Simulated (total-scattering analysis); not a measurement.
# Coordination and bond angles in liquid C

The sample is liquid C at 4200 K, 600 atoms in a periodic box. The method: classical molecular dynamics, AIREBO (Stuart, Tutein and Harrison, J. Chem. Phys. 112, 6472 (2000)). The density is 1.61 g/cm³, the mean pressure −3.5 GPa at fixed volume. All curves are averages over 3.0 ps. How it was made: 600 atoms placed at random at 1.61 g/cm³, melted at 6000 K for 4 ps, cooled at 400 K/ps. Whether it lies above its melting point isn't tested.

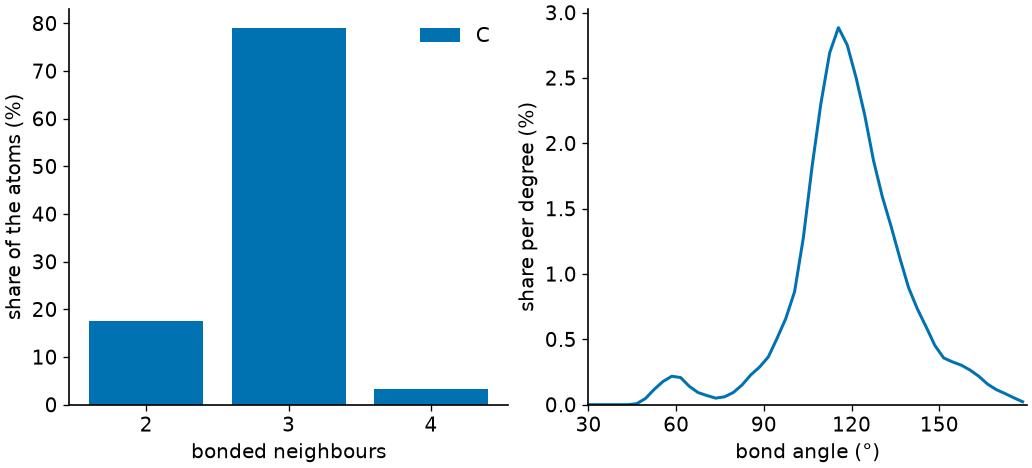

Two atoms count as bonded up to 1.92 Å for C–C, the first minimum of their pair function. 79 % of the C atoms have three neighbours (2.85 on average). The angle between two bonds at an atom is most often about 116°.

Unless a measurement is named, the values are calculated.

Measured cost: 12 min on 1 thread of Arm Neoverse V1, shared host (LAMMPS, dynamics of 57593 steps in all, C, 600 atoms).
